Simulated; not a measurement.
# Scatterers in a linear Cu chain, part 2 of 6

Aim: how strongly do single defects scatter electrons in this chain?

DFT RPBE, plane waves, PAW; relaxation of a chain's period (the session's first sound run).

So far. Step 2 (Relaxing the period): The cell's length comes to 2.344 Å with no moment.

**3. The wire at its relaxed period**

This step: DFT RPBE, plane waves, PAW; channels and complex bands of a perfect chain.

At the relaxed period the Bloch states of the perfect chain are found at each energy: those that move forward count the open channels, and those that decay describe how a disturbance dies away inside the wire itself. An energy step of 0.035 eV is under the 0.039 eV that the program asks for its thermal average at 300 K.

Input file input.yaml:

```yaml
crystal:
  lattice:
    - [7.5, 0.0, 0.0]
    - [0.0, 7.5, 0.0]
    - [0.0, 0.0, 2.3442388202]
  atoms:
    - { symbol: Cu, position: [0.5, 0.5, 0.0] }
kpoints:
  mp_grid: { grid: [1, 1, 35] }
scf:
  occupations: { method: fermi_dirac, width: 0.05 }
hamiltonian:
  xc: rpbe
output:
  transmission:
    e_range: [-2, 2]
    de: 0.035
    kmesh: [1, 1]
    reduced_basis: true
    leads: [[0, 0]]
```

The run is started by

```sh
$ dft run input.yaml --threads 4 --pin off --max-ram 8192MiB --backend cpu --events-out ev --progress --plain --runs-dir out
```

Numbers of over 12 decimals in the logs are rounded to 6 here.

What it wrote:

```text
[...]
Crystal: 1 atoms, lattice volume = 131.863 Å³
Basis set: ecut = 420 eV, 2551 PW (Γ)
Bands: 14, of which v1, the nominal top of the filled ones, is band 10 counted from 1 (9 counted from 0)
Symmetry: 16 space group operations
[...]
k-points: 18 of 35
[...]
SCF iter   1: F=—  HF=-6628.668567 eV  |F-HF|=—  |Δ(HF+E_count)|=         —  Δρ=5.85e-3  dr2=2.84e-2  ethr=1.77e-3  ⟨swp⟩=5.1  Hψ=1428  notcnv=0
[...]
SCF iter   6: F=-6628.669560 eV  HF=-6628.669560 eV  |F-HF|=5.88e-8  |Δ(HF+E_count)|=   5.58e-8  Δρ=8.62e-6  dr2=5.62e-8  ethr=5.26e-10  ⟨swp⟩=5.8  Hψ=930  notcnv=0
SCF 1 converged in 6 iterations: F = -6628.669560 eV  dr2 = 5.62e-8
[...]
transmission: 3 of 18 steps passed
transmission: 6 of 18 steps passed
[...]
transmission: 18 of 18 steps passed
SCF converged after 6 iterations
Free energy (F): -6628.669560 eV
[...]
Internal energy: -6628.654912 eV  (E = F + TS)
E sigma→0 (E₀):  -6628.662236 eV
Entropy (-TS):   -0.014648 eV (-14.648 meV/atom)
Fermi energy:    -3.182591 eV
[...]
--- Band table (eV; the first three rows and the last of 18) ---
  k-point 0: bands = [... 6 lower, -3.9801, -3.9771, -3.2682, -3.2682, -0.0192, -0.0192, 1.2439, 2.5859]
  k-point 1: bands = [... 6 lower, -3.9773, -3.9744, -3.2869, -3.2869, 0.0136, 0.0136, 1.2652, 2.6076]
  k-point 2: bands = [... 6 lower, -3.9692, -3.9664, -3.3407, -3.3407, 0.1100, 0.1100, 1.3292, 2.6728]
  k-point 17: bands = [... 6 lower, -3.6435, -3.6431, -3.3269, 0.7662, 3.4686, 6.4543, 6.4543, 7.5886]
--- Transmission ---
  basis      : 497 plane waves across, 3 finite elements along
  points     : 1, standing for a mesh of 1 x 1
  filling    : by the input's occupations and mesh, since the crystals that have channels conduct as metals do. If one of these is a semiconductor, that mesh has misplaced its level
  energies   : 115 from -2.000000 to 1.990000 eV about the Fermi level, 0.035000 eV apart; the leads are filled to 0.000000 eV, and channels, transmission and decay are at -0.005000 eV
  crystal 0  : Cu1, at the sites [0, 0], period 2.3442 Å: whole cells are its period
    offset         : up to 0.0000 Å between an atom of the period and one for which it stands
    filled         : 41.8 meV over the level at which it is neutral
    channels       : 1.000000e0 a spin
    conductance    : 1.4797e14 S/m² at 300 K; may be off by some 0.0 % by where its bands' edges are placed, 23.8 % from the distance to neutral
```

Elapsed: 13 s, on 4 threads of Arm Neoverse N1, shared host; peak memory 0.43 GiB.

Numbers from this step:

- energy at zero smearing: -6628.6622 eV
- channels at the energy nearest the Fermi level, one spin: 1
- conductance of the lead as this run defines it: 1.074 G₀
- band gap: 0 eV

Open channels of the lead, one spin against energy, zero at the Fermi level:

| energy (eV) | open channels of the lead, one spin |
| --- | --- |
| -2.000 | 1 |
| -1.790 | 1 |
| -1.615 | 1 |
| -1.405 | 3 |
| -1.195 | 3 |
| -0.985 | 3 |
| -0.810 | 4 |
| -0.600 | 6 |
| -0.390 | 4 |
| -0.215 | 4 |
| -0.005 | 1 |
| 0.205 | 1 |
| 0.415 | 1 |
| 0.590 | 1 |
| 0.800 | 1 |
| 1.010 | 1 |
| 1.185 | 1 |
| 1.395 | 1 |
| 1.605 | 1 |
| 1.815 | 1 |

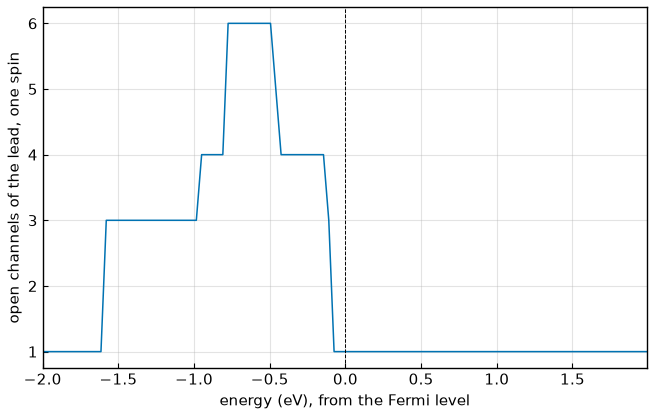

Open channels of the lead, one spin against energy.

The slowest values at each energy, most degenerate partners merged, listed up to 1.5 1/Å. The Im kz of the slowest decaying states by energy, zero at the Fermi level:

| energy (eV) | decay 1 (Å⁻¹) | decay 2 (Å⁻¹) | decay 3 (Å⁻¹) | decay 4 (Å⁻¹) |
| --- | --- | --- | --- | --- |
| -2.000 | 0.509 | 0.734 | 1.16 | 1.18 |
| -1.510 | 0.545 | 0.981 | 0.993 | 1.30 |
| -0.985 | 0.0617 | 0.583 | 0.591 | 1.24 |
| -0.495 | 1.18 | 1.23 | 1.34 | - |
| -0.005 | 0.155 | 0.256 | 0.854 | 0.854 |
| 0.485 | 0.362 | 0.538 | 1.05 | 1.11 |
| 1.010 | 0.43 | 0.704 | 0.978 | 1.12 |
| 1.500 | 0.437 | 0.812 | 0.904 | 1.09 |

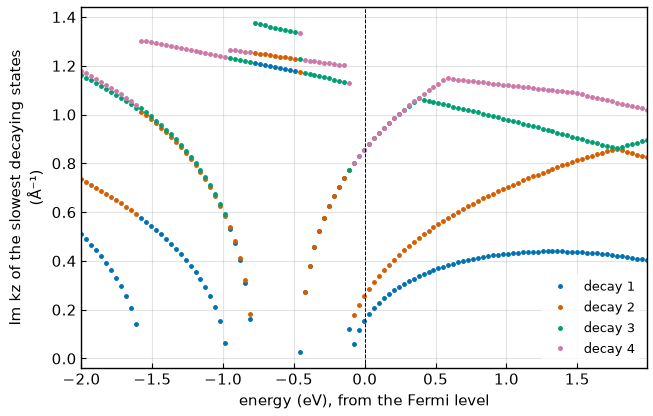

Im kz of the slowest decaying states, plotted against energy.

By hand: the program gives 1.4797 × 10^14 S/m² over the cell's cross-section of 56.25 Å² = 5.625 × 10^-19 m², so one cell conducts 8.323 × 10^-5 S. Divided by G0 = 2e²/h = 7.748 × 10^-5 S this is 1.07 G0, a resistance of 12.0 kΩ.

At the computed energy nearest the Fermi level there are 1 channel a spin, and the thermal average gives 1.07 G₀.

**4. Relaxing the junction, 13 atoms, spin collinear, defect one Cu replaced by Ru**

This step: DFT RPBE, plane waves, PAW; relaxation of a junction in a chain, ends held.

System of this step: linear Cu chain, one Cu replaced by Ru. The cell holds 13 atoms: 12 Cu and 1 Ru. Its edges and angles: a = 7.500 Å, b = 7.500 Å, c = 30.727 Å, α = 90.0°, β = 90.0°, γ = 90.0°. Regions: held atoms, 7 atoms (7 Cu); free atoms, 6 atoms (5 Cu and 1 Ru). Vacuum lies along a and b. The structure's axis is c.

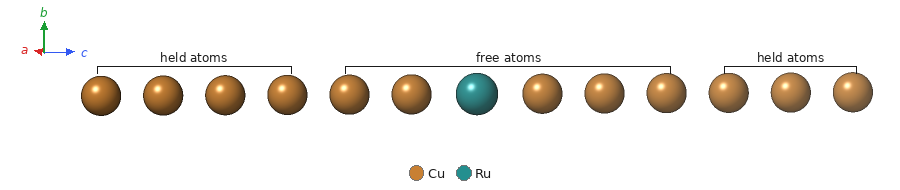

The cell of this step (copper orange, ruthenium teal).

6 atoms at the defect are free to relax, while 7 stay where the perfect chain has them, so that the ends still repeat as a lead.

Input file input.yaml:

```yaml
crystal:
  lattice:
    - [7.5, 0.0, 0.0]
    - [0.0, 7.5, 0.0]
    - [0.0, 0.0, 30.7271046627]
  atoms:
    - { symbol: Cu, position: [0.5, 0.5, 0.0] }
    - { symbol: Cu, position: [0.5, 0.5, 0.076292213] }
    - { symbol: Cu, position: [0.5, 0.5, 0.152584426] }
    - { symbol: Cu, position: [0.5, 0.5, 0.22887664] }
    - { symbol: Cu, position: [0.5, 0.5, 0.305168853] }
    - { symbol: Cu, position: [0.5, 0.5, 0.381461066] }
    - { symbol: Ru, position: [0.5, 0.5, 0.461853893], spin: 2.0 }
    - { symbol: Cu, position: [0.5, 0.5, 0.542246721] }
    - { symbol: Cu, position: [0.5, 0.5, 0.618538934] }
    - { symbol: Cu, position: [0.5, 0.5, 0.694831147] }
    - { symbol: Cu, position: [0.5, 0.5, 0.77112336] }
    - { symbol: Cu, position: [0.5, 0.5, 0.847415574] }
    - { symbol: Cu, position: [0.5, 0.5, 0.923707787] }
magnetization:
  spin_polarized: true
kpoints:
  mp_grid: { grid: [1, 1, 2] }
scf:
  occupations: { method: fermi_dirac, width: 0.05 }
hamiltonian:
  xc: rpbe
relax:
  constraints: [{ sites: [0, 1, 2, 3, 10, 11, 12] }]
  f_tol: 0.03
  max_steps: 40
```

What it wrote:

```text
Warning: crystal.symmetry: narrowed to the stabiliser of the relax constraints — unitary ops 16 → 8; lowered at sites 3, 9 (the operations that carried what is held of a site onto what its image site leaves free; the constrained walk keeps no symmetry that its constraints do not admit)
[...]
Crystal: 13 atoms, lattice volume = 1728.400 Å³
Basis set: ecut = 420 eV, 33815 PW (Γ), exchange–correlation on 108×108×432 points (8 copies of the dense FFT grid, shifted against one another)
Bands: 148, of which v1, the nominal top of the filled ones, is band 122 counted from 1 (121 counted from 0)
Symmetry: 8 space group operations
k-points: 2
[...]
Starting moments: Σ|m| = 2 μB on 1 of 13 sites
[...]
SCF iter   1: F=—  HF=-85427.024041 eV  |F-HF|=—  |Δ(HF+E_count)|=         —  Δρ=2.67e-2 (↑1.85e-2 ↓2.67e-2)  dr2=2.40e1  dr2_m=6.84e-1  M=3.143 μB ∫|m|=3.425 μB  β_m=0.30  ethr=3.10e-3  ⟨swp⟩=7.2  Hψ=2490  notcnv=0  defer=5
[...]
SCF iter  18: F=-85425.699431 eV  HF=-85425.699448 eV  |F-HF|=1.77e-5  |Δ(HF+E_count)|=   3.58e-6  Δρ=1.83e-5 (↑1.53e-5 ↓1.83e-5)  dr2=1.49e-5  dr2_m=7.19e-7  M=4.102 μB ∫|m|=4.316 μB  ethr=2.90e-9  ⟨swp⟩=3.2  Hψ=1573  notcnv=0
SCF 1 converged in 18 iterations: F = -85425.699431 eV  dr2 = 1.49e-5
[...]
relax step   1: F+E_penalty+E_count = -85425.69943055 eV  Δ(F+E_penalty+E_count) = +0.000e0 eV  max|allowed force component| = 3.265e-1 eV/Å  Δτ_max = 0.0000 Å  (18 SCF iters, dr2 threshold 2.25e-5 eV, accepted)
[...]
Starting moments: Σ|m| = 2 μB on 1 of 13 sites; this step starts from the density that it was given
[...]
SCF iter  12: F=-85425.715442 eV  HF=-85425.715446 eV  |F-HF|=4.74e-6  |Δ(HF+E_count)|=   1.84e-6  Δρ=6.99e-6 (↑4.58e-6 ↓6.99e-6)  dr2=6.07e-6  dr2_m=1.06e-7  M=4.098 μB ∫|m|=4.318 μB  ethr=2.73e-9  ⟨swp⟩=3.0  Hψ=1354  notcnv=0
SCF 2 converged in 12 iterations: F = -85425.715442 eV  dr2 = 6.07e-6
relax step   2: F+E_penalty+E_count = -85425.71544170 eV  Δ(F+E_penalty+E_count) = -1.601e-2 eV  max|allowed force component| = 1.364e-1 eV/Å  Δτ_max = 0.0371 Å  (12 SCF iters, dr2 threshold 6.66e-6 eV, accepted)
SCF iter   1: F=—  HF=-85425.719111 eV  |F-HF|=—  |Δ(HF+E_count)|=         —  Δρ=7.20e-4 (↑2.55e-4 ↓7.20e-4)  dr2=8.93e-3  dr2_m=2.53e-3  M=4.108 μB ∫|m|=4.323 μB  β_m=0.65  ethr=3.44e-5  ⟨swp⟩=5.0  Hψ=1238  notcnv=0  defer=68
[...]
SCF iter  12: F=-85425.718903 eV  HF=-85425.718903 eV  |F-HF|=4.01e-7  |Δ(HF+E_count)|=   8.62e-7  Δρ=4.54e-6 (↑3.07e-6 ↓4.54e-6)  dr2=1.12e-6  dr2_m=8.05e-8  M=4.094 μB ∫|m|=4.320 μB  ethr=4.77e-10  ⟨swp⟩=2.0  Hψ=1789  notcnv=0
SCF 3 converged in 12 iterations: F = -85425.718903 eV  dr2 = 1.12e-6
relax step   3: F+E_penalty+E_count = -85425.71890271 eV  Δ(F+E_penalty+E_count) = -3.461e-3 eV  max|allowed force component| = 1.208e-2 eV/Å  Δτ_max = 0.0275 Å  (12 SCF iters, dr2 threshold 1.16e-6 eV, accepted)
[...]
SCF iter  10: F=-85425.718904 eV  HF=-85425.718904 eV  |F-HF|=5.97e-8  |Δ(HF+E_count)|=   5.43e-9  Δρ=1.28e-6 (↑4.28e-7 ↓1.28e-6)  dr2=6.65e-8  dr2_m=1.00e-8  M=4.093 μB ∫|m|=4.321 μB  ethr=8.06e-12  ⟨swp⟩=1.0  Hψ=1480  notcnv=0
SCF 4 converged in 10 iterations: F = -85425.718904 eV  dr2 = 6.65e-8
relax step   4: F+E_penalty+E_count = -85425.71890399 eV  Δ(F+E_penalty+E_count) = -1.277e-6 eV  max|allowed force component| = 1.194e-2 eV/Å  Δτ_max = 0.0000 Å  (10 SCF iters, accepted)
SCF converged after 10 iterations
Magnetization: 4.0929 μB (124.0465 up, 119.9535 down)
Absolute magnetization: 4.3215 μB (∫|ρ↑−ρ↓|, with the PAW one-centre terms)
[...]
Per-site moments (μB) at R_I (Å): [(0.020051, 0.966999), (0.017184, 0.966999), (0.018989, 0.966999), (0.037580, 0.966999), (0.071278, 0.973714), (0.256038, 0.973714), (2.333570, 0.996743), (0.256149, 0.973686), (0.071580, 0.973686), (0.037641, 0.976351), (0.018285, 0.966999), (0.016973, 0.966999), (0.020022, 0.966999)]
Free energy (F): -85425.718904 eV
[...]
Internal energy: -85425.566230 eV  (E = F + TS)
E sigma→0 (E₀):  -85425.642567 eV
Entropy (-TS):   -0.152674 eV (-11.744 meV/atom)
Fermi energy:    -3.000989 eV
[...]
--- Forces (eV/Å), atoms counted from 1 ---
  atom   1  Cu    -0.00000000     0.00000000    -0.00906169
  atom   2  Cu     0.00000000     0.00000000    -0.00038876
  atom   3  Cu     0.00000000     0.00000000    -0.00685494
  atom   4  Cu     0.00000000     0.00000000     0.09366046
  atom   5  Cu    -0.00000000     0.00000000     0.00810288
  atom   6  Cu    -0.00000000     0.00000000    -0.01194276
  atom   7  Ru    -0.00000000     0.00000000    -0.00002114
  atom   8  Cu     0.00000000     0.00000000     0.01124917
  atom   9  Cu    -0.00000000     0.00000000    -0.00586904
  atom  10  Cu    -0.00000000     0.00000000     0.00030152
  atom  11  Cu    -0.00000000     0.00000000    -0.08364249
  atom  12  Cu     0.00000000     0.00000000    -0.00535496
  atom  13  Cu    -0.00000000     0.00000000     0.00983350
  max |Σ_I F_I| component: 1.17e-5 eV/Å
--- Relaxed structure (4 steps of the walk, 4 accepted, 0 SCFs on fresh bases) ---
  F+E_penalty+E_count = -85425.71890399 eV   max|allowed force component| = 1.194e-2 eV/Å
  atoms:
    - { symbol: Cu, position: [0.5, 0.5, -1.1538460251361635e-10] }
    - { symbol: Cu, position: [0.5, 0.5, 0.076292] }
    - { symbol: Cu, position: [0.5, 0.5, 0.152584] }
    - { symbol: Cu, position: [0.5, 0.5, 0.228877] }
    - { symbol: Cu, position: [0.5, 0.5, 0.306039] }
    - { symbol: Cu, position: [0.5, 0.5, 0.382861] }
    - { symbol: Ru, position: [0.5, 0.5, 0.461504] }
    - { symbol: Cu, position: [0.5, 0.5, 0.540143] }
    - { symbol: Cu, position: [0.5, 0.5, 0.616963] }
    - { symbol: Cu, position: [0.5, 0.5, 0.694093] }
    - { symbol: Cu, position: [0.5, 0.5, 0.771123] }
    - { symbol: Cu, position: [0.5, 0.5, 0.847416] }
    - { symbol: Cu, position: [0.5, 0.5, 0.923708] }
```

Elapsed: 3.2 min, on 4 threads; peak memory 3.9 GiB.

Relaxation path:

| step | energy less that of the first step (eV) | largest force component (eV/Å) |
| --- | --- | --- |
| 1 | 0.0000 | 0.3265 |
| 2 | -0.0160 | 0.1364 |
| 3 | -0.0195 | 0.0121 |
| 4 | -0.0195 | 0.0119 |

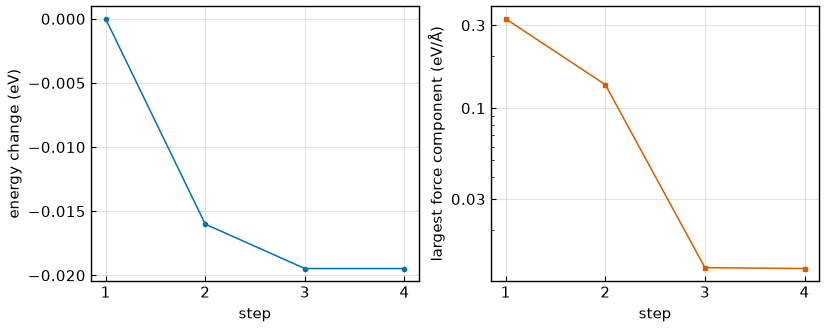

Energy and largest force along the relaxation.

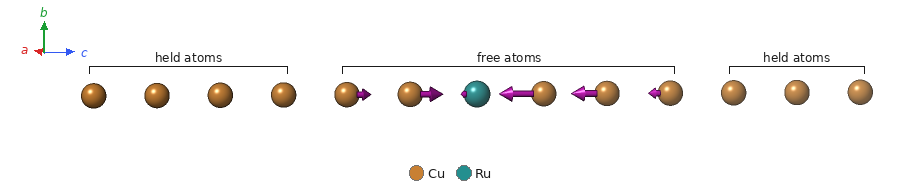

Displacements in the relaxation, exaggerated; the longest in the cell stands for 0.06 Å.

The atoms that moved most (Å):

| atom | dx | dy | dz | length |
| --- | --- | --- | --- | --- |
| Cu8 | 0.000 | 0.000 | -0.065 | 0.065 |
| Cu9 | 0.000 | 0.000 | -0.048 | 0.048 |
| Cu6 | 0.000 | 0.000 | 0.043 | 0.043 |
| Cu5 | 0.000 | 0.000 | 0.027 | 0.027 |
| Cu10 | 0.000 | 0.000 | -0.023 | 0.023 |
| Ru7 | 0.000 | 0.000 | -0.011 | 0.011 |

This step gave:

| Property | Result |
| --- | --- |
| energy at zero smearing | -85425.6426 eV |
| total moment | 4.093 μB |
| absolute moment | 4.322 μB |

Site moment by atom:

| atom | site moment (μB) |
| --- | --- |
| Cu1 | 0.02 |
| Cu2 | 0.02 |
| Cu3 | 0.02 |
| Cu4 | 0.04 |
| Cu5 | 0.07 |
| Cu6 | 0.26 |
| Ru7 | 2.33 |
| Cu8 | 0.26 |
| Cu9 | 0.07 |
| Cu10 | 0.04 |
| Cu11 | 0.02 |
| Cu12 | 0.02 |
| Cu13 | 0.02 |

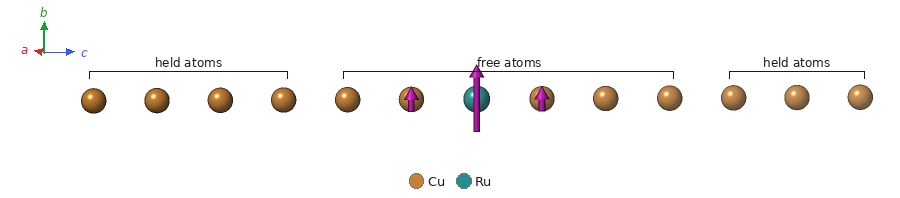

Site moment as arrows, the longest 2.33 μB. Up and down stand for the sign. Arrows give size and sign along the axis of quantisation, drawn up and down the page. Each arrow also spans its atom, so small moments look longer than they are.

The largest force component on a free atom ends at 0.012 eV/Å, under the limit of 0.03. Ru ends nearest to Cu at 2.42 Å and Cu at 2.42 Å; its sphere holds +2.33 μB.

(Part 2 of 6 ends here.)

[Logs are printed without paths, hosts, clocks, repeated set-up lines and the standing remarks that a program may print on its own settings, such as how far it seeks lower states.]

[Hosts, paths, dates, database ids (printed as entryN), source tags and the programs' standing remarks are cut or masked in the printed files.]
